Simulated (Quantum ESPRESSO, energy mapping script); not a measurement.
# TiClO monolayer: exchange couplings from total energies (strain in the plane to area × 0.95)

Wanted: the magnetic order of TiClO monolayer, its couplings and an estimate of its ordering temperature, by PBE+U (3.45 eV), QE, GBRV.

Method: PBE with U = 3.45 eV on Ti d, ortho-atomic projectors; plane waves, U on orthogonalised atomic orbitals unless named otherwise, collinear spin, no spin–orbit coupling, in Quantum ESPRESSO 7.5.

## Step 1: The starting structure

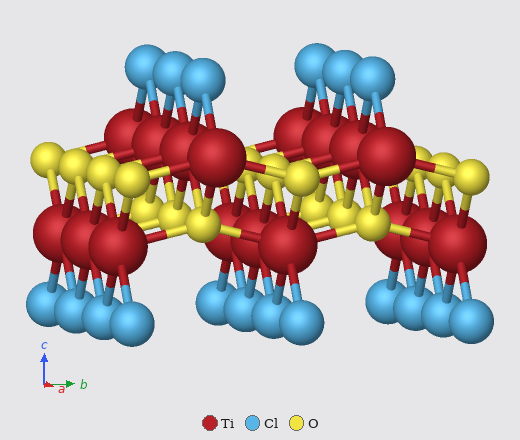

The cell as given, from the side, with the c axis up (titanium red, chlorine blue, oxygen yellow). 3×2×1 cells are drawn. Some periodic images of atoms are drawn too.

The cell holds 6 atoms: 2 Ti, 2 Cl and 2 O. Its edges and angles: a = 3.294 Å, b = 3.694 Å, c = 20.139 Å, α = 90.0°, β = 90.0°, γ = 90.0°. It derives from TiClO. one layer cut from the bulk crystal, unrelaxed, 15 A of vacuum. Vacuum lies along c.

Structure file:

```cif
data_structure
_symmetry_space_group_name_H-M 'P 1'
_symmetry_Int_Tables_number 1
_cell_length_a 3.2944
_cell_length_b 3.6940
_cell_length_c 20.1392
_cell_angle_alpha 90.000
_cell_angle_beta 90.000
_cell_angle_gamma 90.000
_cell_volume 245.09
loop_
_atom_site_label
_atom_site_type_symbol
_atom_site_fract_x
_atom_site_fract_y
_atom_site_fract_z
_atom_site_occupancy
Ti1 Ti 0.00000 0.50000 0.54864 1
Ti2 Ti 0.50000 0.00000 0.45136 1
Cl3 Cl 0.50000 0.50000 0.62759 1
O4 O 0.50000 0.50000 0.47408 1
O5 O 0.00000 0.00000 0.52592 1
Cl6 Cl 0.00000 0.00000 0.37241 1
```

This cell differs from the given one by: strain in the plane to area × 0.95. Atoms follow the cell and are not relaxed.

The U corrects the self-interaction that lets semilocal functionals spread d and f electrons too far. Its value here is typed, not computed. These runs use Quantum ESPRESSO.

## Step 2: Run 1 (parallel; cell A, 6 atoms)

The parallel order is the zero of energy for this cell and mesh.

The potential files are GBRV's for PBE; pw.x takes the functional from them.

The input, pw.in:

```
&control
  calculation = 'scf'
  prefix = 'pw'
  outdir = './tmp/'
  pseudo_dir = './pseudo/'
  verbosity = 'low'
/
&system
  ibrav = 0
  nat = 6
  ntyp = 3
  ecutwfc = 45
  ecutrho = 360
  nbnd = 38
  occupations = 'smearing'
  smearing = 'fd'
  degauss = 0.00367493
  nspin = 2
  starting_magnetization(1) = 0.0833
/
&electrons
  conv_thr = 1.5e-08
  electron_maxstep = 120
  mixing_beta = 0.3
  mixing_mode = 'plain'
/
ATOMIC_SPECIES
  Ti 47.8670 Ti.upf
  Cl 35.4500 Cl.upf
  O 15.9990 O.upf
CELL_PARAMETERS angstrom
  3.29441649 0.00000000 0.00000000
  0.00000000 3.69403506 0.00000000
  0.00000000 0.00000000 20.13920000
ATOMIC_POSITIONS crystal
  Ti 0.00000000 0.50000000 0.54864400
  Ti 0.50000000 0.00000000 0.45135600
  Cl 0.50000000 0.50000000 0.62759200
  O 0.50000000 0.50000000 0.47408300
  O 0.00000000 0.00000000 0.52591700
  Cl 0.00000000 0.00000000 0.37240800
K_POINTS automatic
  7 6 1 0 0 0
HUBBARD {ortho-atomic}
U Ti-3d 3.45
```

Command:

```
$ OMP_NUM_THREADS=1 mpirun -n 4 pw.x -nk 4 -in pw.in > pw.out
```

Output:

```text
Program PWSCF v.7.5 starts
[...]
unit-cell volume          =    1653.9346 (a.u.)^3
     number of atoms/cell      =            6
[...]
number of electrons       =        50.00
     number of Kohn-Sham states=           38
     kinetic-energy cutoff     =      45.0000  Ry
     charge density cutoff     =     360.0000  Ry
     scf convergence threshold =      1.5E-08
[...]
Exchange-correlation= SLA  PW   PBE  PBE
[...]
Hubbard projectors: ortho-atomic
     Hubbard parameters of DFT+U (Dudarev formulation) in eV:
[...]
atomic species   magnetization
[...]
8 Sym. Ops., with inversion, found ( 4 have fractional translation)
[...]
number of k points=    16  Fermi-Dirac smearing, width (Ry)=  0.0037
[...]
Number of occupied Hubbard levels =    2.0000
     Atomic wfc used for Hubbard projectors are orthogonalized
[...]
iteration #  1     ecut=    45.00 Ry     beta= 0.30
[...]
Number of occupied Hubbard levels =    4.1629
[...]
total energy              =    -369.70538547 Ry
     estimated scf accuracy    <       1.14058190 Ry
     total magnetization       =     2.00 Bohr mag/cell
     absolute magnetization    =     2.14 Bohr mag/cell
     iteration #  2     ecut=    45.00 Ry     beta= 0.30
[...]
total energy              =    -369.98218232 Ry
     estimated scf accuracy    <       0.11741475 Ry
     total magnetization       =     2.00 Bohr mag/cell
     absolute magnetization    =     2.17 Bohr mag/cell
     iteration #  3     ecut=    45.00 Ry     beta= 0.30
[...]
total energy              =    -370.00760681 Ry
     estimated scf accuracy    <       0.05957188 Ry
     total magnetization       =     2.00 Bohr mag/cell
     absolute magnetization    =     2.21 Bohr mag/cell
     iteration #  4     ecut=    45.00 Ry     beta= 0.30
[...]
total energy              =    -370.04453644 Ry
     estimated scf accuracy    <       0.05817920 Ry
     total magnetization       =     2.00 Bohr mag/cell
     absolute magnetization    =     2.23 Bohr mag/cell
     iteration #  5     ecut=    45.00 Ry     beta= 0.30
[...]
total energy              =    -370.06050713 Ry
     estimated scf accuracy    <       0.02777817 Ry
     total magnetization       =     2.00 Bohr mag/cell
     absolute magnetization    =     2.19 Bohr mag/cell
     iteration #  6     ecut=    45.00 Ry     beta= 0.30
[...]
total energy              =    -370.07194067 Ry
     estimated scf accuracy    <       0.01205847 Ry
     total magnetization       =     2.00 Bohr mag/cell
     absolute magnetization    =     2.12 Bohr mag/cell
     iteration #  7     ecut=    45.00 Ry     beta= 0.30
[...]
total energy              =    -370.07257868 Ry
     estimated scf accuracy    <       0.00081632 Ry
     total magnetization       =     2.00 Bohr mag/cell
     absolute magnetization    =     2.14 Bohr mag/cell
     iteration #  8     ecut=    45.00 Ry     beta= 0.30
[...]
total energy              =    -370.07281732 Ry
     estimated scf accuracy    <       0.00031173 Ry
     total magnetization       =     2.00 Bohr mag/cell
     absolute magnetization    =     2.14 Bohr mag/cell
     iteration #  9     ecut=    45.00 Ry     beta= 0.30
[...]
total energy              =    -370.07290484 Ry
     estimated scf accuracy    <       0.00014759 Ry
     total magnetization       =     2.00 Bohr mag/cell
     absolute magnetization    =     2.13 Bohr mag/cell
     iteration # 10     ecut=    45.00 Ry     beta= 0.30
[...]
total energy              =    -370.07294196 Ry
     estimated scf accuracy    <       0.00002664 Ry
     total magnetization       =     2.00 Bohr mag/cell
     absolute magnetization    =     2.12 Bohr mag/cell
     iteration # 11     ecut=    45.00 Ry     beta= 0.30
[...]
total energy              =    -370.07294758 Ry
     estimated scf accuracy    <       0.00000230 Ry
     total magnetization       =     2.00 Bohr mag/cell
     absolute magnetization    =     2.12 Bohr mag/cell
     iteration # 12     ecut=    45.00 Ry     beta= 0.30
[...]
total energy              =    -370.07294981 Ry
     estimated scf accuracy    <       0.00000172 Ry
     total magnetization       =     2.00 Bohr mag/cell
     absolute magnetization    =     2.12 Bohr mag/cell
     iteration # 13     ecut=    45.00 Ry     beta= 0.30
[...]
total energy              =    -370.07295035 Ry
     estimated scf accuracy    <       0.00000027 Ry
     total magnetization       =     2.00 Bohr mag/cell
     absolute magnetization    =     2.12 Bohr mag/cell
     iteration # 14     ecut=    45.00 Ry     beta= 0.30
[...]
total energy              =    -370.07295045 Ry
     estimated scf accuracy    <       0.00000004 Ry
[...]
0.000 -0.000 -0.000  0.473 -0.881
      -0.000  0.000  1.000  0.000  0.000
      -0.000  1.000  0.000  0.000  0.000
       0.000 -0.000 -0.000  0.881  0.473
       1.000  0.000  0.000 -0.000 -0.000
     occupation matrix ns (before diag.):
       0.807 -0.000 -0.000 -0.309  0.000
      -0.000  0.176 -0.000  0.000  0.000
      -0.000 -0.000  0.110  0.000  0.000
      -0.309  0.000  0.000  0.397 -0.000
[...]
SPIN  2
     eigenvalues:
[...]
eigenvectors (columns):
[...]
occupation matrix ns (before diag.):
[...]
------------------------ ATOM    2 ------------------------
     Tr[ns(  2)] (up, down, total) =   1.58260  0.59104  2.17364
     Atomic magnetic moment for atom   2 =   0.99157
     SPIN  1
     eigenvalues:
[...]
eigenvectors (columns):
[...]
occupation matrix ns (before diag.):
[...]
SPIN  2
     eigenvalues:
[...]
eigenvectors (columns):
[...]
occupation matrix ns (before diag.):
       0.077 -0.000 -0.000  0.065  0.000
      -0.000  0.162 -0.000  0.000  0.000
      -0.000 -0.000  0.097  0.000  0.000
       0.065  0.000  0.000  0.172 -0.000
       0.000  0.000  0.000 -0.000  0.083
     Number of occupied Hubbard levels =    4.3473
 ------ SPIN UP ------------
          k = 0.0000 0.0000 0.0000 (  8443 PWs)   bands (ev):
   -58.1190 -58.0824 -34.6490 -34.5406 -34.3839 -34.2951 -34.2268 -34.2197
   -19.7336 -18.8164 -16.1810 -16.1012  -6.6114  -5.9465  -5.8641  -5.1194
    -4.4291  -4.1147  -3.6853  -3.5485  -3.4524  -3.4158  -3.3285  -2.7617
    -1.5330  -1.4478   1.5447   2.3743   3.1484   3.3289   3.5521   3.6207
     3.9137   3.9591   4.5600   4.5936   5.0248   5.8388
          k = 0.0000 0.1486 0.0000 (  8449 PWs)   bands (ev):
   -58.1158 -58.0841 -34.6760 -34.5944 -34.3549 -34.2889 -34.2306 -34.2236
   -19.5313 -18.7019 -16.1448 -16.0696  -6.7886  -5.9675  -5.8914  -5.1150
    -4.5450  -4.1876  -4.0188  -3.9058  -3.6599  -3.5427  -3.1743  -3.0220
    -1.4794  -1.4366   1.9881   2.4922   2.6429   2.6824   3.9179   3.9405
     4.0340   4.0577   4.9331   4.9662   5.6027   6.3125
          k = 0.0000 0.2973 0.0000 (  8451 PWs)   bands (ev):
   -58.1074 -58.0891 -34.7255 -34.6853 -34.3103 -34.2728 -34.2448 -34.2350
   -19.0540 -18.5284 -16.0634 -16.0113  -6.9609  -6.0454  -5.9011  -5.2947
[...]
4.1798   4.2969   5.6180   5.8264   6.4085   7.2847
          k = 0.0000-0.4459 0.0000 (  8434 PWs)   bands (ev):
[...]
4.1798   4.1798   6.5182   6.5182   7.2006   7.2006
          k = 0.1429 0.0000 0.0000 (  8469 PWs)   bands (ev):
[...]
3.7446   3.9700   4.6821   5.0256   5.2885   6.2588
          k = 0.1429 0.1486 0.0000 (  8442 PWs)   bands (ev):
[...]
4.1104   4.3973   5.1092   5.3257   5.7652   6.7471
          k = 0.1429 0.2973 0.0000 (  8439 PWs)   bands (ev):
[...]
4.1977   4.5271   5.9209   6.0975   6.7412   7.3826
          k = 0.1429-0.4459 0.0000 (  8444 PWs)   bands (ev):
[...]
4.2290   4.2290   6.7908   6.7908   7.5089   7.5089
          k = 0.2857 0.0000 0.0000 (  8465 PWs)   bands (ev):
[...]
4.0305   4.1047   5.4196   5.7943   6.1789   7.0551
          k = 0.2857 0.1486 0.0000 (  8444 PWs)   bands (ev):
[...]
4.4315   4.5332   5.7498   6.0635   6.5218   7.5407
          k = 0.2857 0.2973 0.0000 (  8433 PWs)   bands (ev):
[...]
k = 0.2857-0.4459 0.0000 (  8392 PWs)   bands (ev):
[...]
k = 0.4286 0.0000 0.0000 (  8450 PWs)   bands (ev):
[...]
k = 0.4286-0.4459 0.0000 (  8376 PWs)   bands (ev):
[...]
------ SPIN DOWN ----------
[...]
k = 0.0000-0.4459 0.0000 (  8434 PWs)   bands (ev):
[...]
k = 0.1429-0.4459 0.0000 (  8444 PWs)   bands (ev):
[...]
k = 0.2857 0.1486 0.0000 (  8444 PWs)   bands (ev):
[...]
k = 0.2857 0.2973 0.0000 (  8433 PWs)   bands (ev):
[...]
k = 0.2857-0.4459 0.0000 (  8392 PWs)   bands (ev):
[...]
5.0867   5.0867   7.2228   7.2228   7.9186   7.9186
          k = 0.4286 0.0000 0.0000 (  8450 PWs)   bands (ev):
[...]
4.9045   4.9772   6.7662   6.8312   7.5593   7.8248
          k = 0.4286 0.1486 0.0000 (  8447 PWs)   bands (ev):
[...]
4.9759   5.1223   7.0605   7.1240   7.8823   8.1410
          k = 0.4286 0.2973 0.0000 (  8405 PWs)   bands (ev):
[...]
2.5174   2.5228   3.1503   3.2103   4.1728   4.2863   4.4666   4.5834
     5.0019   5.1393   7.1179   7.3161   7.9219   8.2307
          k = 0.4286-0.4459 0.0000 (  8376 PWs)   bands (ev):
   -57.2064 -57.2064 -34.4112 -34.4112 -33.2550 -33.2550 -33.0701 -33.0701
   -18.4656 -18.4656 -15.6339 -15.6339  -6.8984  -6.8984  -5.3245  -5.3245
    -5.1773  -5.1773  -4.6862  -4.6862  -4.0472  -4.0472  -3.6143  -3.6143
     2.5840   2.5840   3.5081   3.5081   4.3309   4.3309   4.5507   4.5507
     5.0288   5.0288   6.8151   6.8151   8.6329   8.6329
     the Fermi energy is     0.5316 ev
!    total energy              =    -370.07295051 Ry
     estimated scf accuracy    <          4.1E-09 Ry
     smearing contrib. (-TS)   =      -0.00000000 Ry
     internal energy E=F+TS    =    -370.07295051 Ry
     The total energy is F=E-TS. E is the sum of the following terms:
     one-electron contribution =   -2549.34558889 Ry
     hartree contribution      =    1278.88971810 Ry
     xc contribution           =     -70.10515264 Ry
     ewald contribution        =     970.22559945 Ry
     Hubbard energy            =       0.26247347 Ry
     total magnetization       =     2.00 Bohr mag/cell
     absolute magnetization    =     2.12 Bohr mag/cell
     convergence has been achieved in  15 iterations
=------------------------------------------------------------------------------=
   JOB DONE.
=------------------------------------------------------------------------------=
```

Wall time 76 s (4 MPI ranks of Arm Neoverse V2, shared host); peak memory 1.5 GiB.

Spin moment in the sphere by atom:

```tsv
atom	spin moment in the sphere (μB)
Ti1	0.667
Ti2	0.667
Cl3	0.008
O4	-0.012
O5	-0.012
Cl6	0.008
```

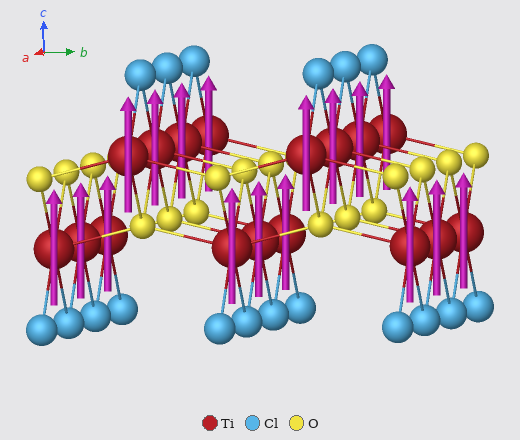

Spin moment in the sphere as arrows, the longest 0.667 μB. Up and down stand for the sign. Arrows give size and sign along the axis of quantisation, drawn up and down the page. 3×2×1 cells are drawn. Some periodic images of atoms are drawn too.

The run ends ferromagnetic.

## Step 3: Compensated +− start in cell A (6 atoms)

This order reverses 4 of the 4 neighbours at 3.16 Å and 0 of the 2 neighbours at 3.29 Å, counted for an average magnetic atom.

pw.in: that of step 2 with these lines changed.

```diff
@@ -10,6 +10,6 @@
   nat = 6
-  ntyp = 3
+  ntyp = 4
   ecutwfc = 45
   ecutrho = 360
-  nbnd = 38
+  nbnd = 37
   occupations = 'smearing'
@@ -19,2 +19,3 @@
   starting_magnetization(1) = 0.0833
+  starting_magnetization(2) = -0.0833
 /
@@ -27,3 +28,4 @@
 ATOMIC_SPECIES
-  Ti 47.8670 Ti.upf
+  Ti1 47.8670 Ti.upf
+  Ti2 47.8670 Ti.upf
   Cl 35.4500 Cl.upf
@@ -35,4 +37,4 @@
 ATOMIC_POSITIONS crystal
-  Ti 0.00000000 0.50000000 0.54864400
-  Ti 0.50000000 0.00000000 0.45135600
+  Ti1 0.00000000 0.50000000 0.54864400
+  Ti2 0.50000000 0.00000000 0.45135600
   Cl 0.50000000 0.50000000 0.62759200
@@ -44,2 +46,3 @@
 HUBBARD {ortho-atomic}
-U Ti-3d 3.45
+U Ti1-3d 3.45
+U Ti2-3d 3.45
```

Output:

```text
[banner, memory and clock lines left out]
Program PWSCF v.7.5 starts
[...]
unit-cell volume          =    1653.9346 (a.u.)^3
     number of atoms/cell      =            6
[...]
number of electrons       =        50.00
     number of Kohn-Sham states=           37
     kinetic-energy cutoff     =      45.0000  Ry
     charge density cutoff     =     360.0000  Ry
     scf convergence threshold =      1.5E-08
[...]
Exchange-correlation= SLA  PW   PBE  PBE
[...]
Hubbard projectors: ortho-atomic
     Hubbard parameters of DFT+U (Dudarev formulation) in eV:
[...]
atomic species   magnetization
[...]
4 Sym. Ops. (no inversion) found
[...]
number of k points=    16  Fermi-Dirac smearing, width (Ry)=  0.0037
[...]
Number of occupied Hubbard levels =    2.0000
     Atomic wfc used for Hubbard projectors are orthogonalized
[...]
iteration #  1     ecut=    45.00 Ry     beta= 0.30
[...]
Number of occupied Hubbard levels =    4.1865
[...]
total energy              =    -369.70953774 Ry
     estimated scf accuracy    <       1.13039112 Ry
     total magnetization       =     0.00 Bohr mag/cell
     absolute magnetization    =     1.99 Bohr mag/cell
     iteration #  2     ecut=    45.00 Ry     beta= 0.30
[...]
total energy              =    -369.97548925 Ry
     estimated scf accuracy    <       0.10570167 Ry
     total magnetization       =    -0.00 Bohr mag/cell
     absolute magnetization    =     2.14 Bohr mag/cell
     iteration #  3     ecut=    45.00 Ry     beta= 0.30
[...]
total energy              =    -369.99590373 Ry
     estimated scf accuracy    <       0.03667650 Ry
     total magnetization       =     0.00 Bohr mag/cell
     absolute magnetization    =     2.16 Bohr mag/cell
[...]
iteration # 32     ecut=    45.00 Ry     beta= 0.30
[...]
total energy              =    -369.98535662 Ry
[...]
iteration # 33     ecut=    45.00 Ry     beta= 0.30
[...]
total energy              =    -369.98661147 Ry
     estimated scf accuracy    <       0.00256838 Ry
     total magnetization       =    -0.04 Bohr mag/cell
     absolute magnetization    =     2.21 Bohr mag/cell
[...]
Number of occupied Hubbard levels =    4.3801
[...]
!    total energy              =    -369.98122575 Ry
     estimated scf accuracy    <       0.00000001 Ry
[...]
one-electron contribution =   -2549.84682536 Ry
     hartree contribution      =    1279.35279275 Ry
     xc contribution           =     -70.04435651 Ry
     ewald contribution        =     970.22559945 Ry
     Hubbard energy            =       0.33426221 Ry
     total magnetization       =     0.00 Bohr mag/cell
     absolute magnetization    =     2.12 Bohr mag/cell
     convergence has been achieved in  92 iterations
[...]
```

Run time: 7.3 min. Hardware: 4 MPI ranks; peak memory 1.5 GiB.

Spin moment in the sphere by atom:

```tsv
atom	spin moment in the sphere (μB)
Ti1	0.660
Ti2	-0.659
Cl3	-0.003
O4	0.018
O5	-0.018
Cl6	0.003
```

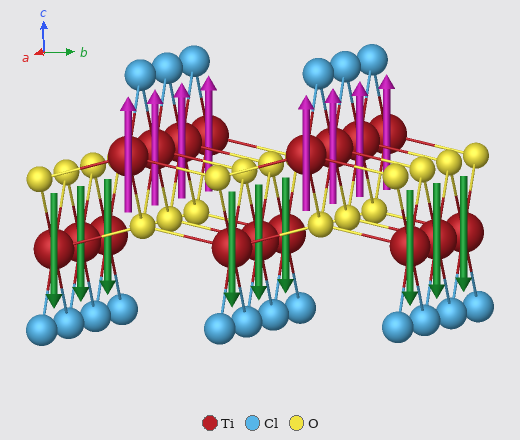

Spin moment in the sphere as arrows, the longest 0.660 μB. Up and down stand for the sign. Arrows give size and sign along the axis of quantisation, drawn up and down the page. The two directions have two colours. 3×2×1 cells are drawn. Some periodic images of atoms are drawn too.

The run ends antiferromagnetic, 633.17 meV a magnetic atom above the parallel order of its cell, a difference that unlike orbital or electronic states can set, not exchange alone (energies taken at zero occupation width, not the printed F).

(Continued in part 2 of 2.)

[Logs and program files are shortened in this print: banners, set-up blocks, solver, clock and traceback lines can be left out without a mark of their own.]

[Logs are printed without paths, hosts, clocks, repeated set-up lines and the standing remarks that a program may print on its own settings, such as how far it seeks lower states.]

[Hosts, paths, dates, database ids (printed as entryN), source tags and the programs' standing remarks are cut or masked in the printed files.]

[Where a cell is said to come from a database of computed structures, the database is the Materials Project.]
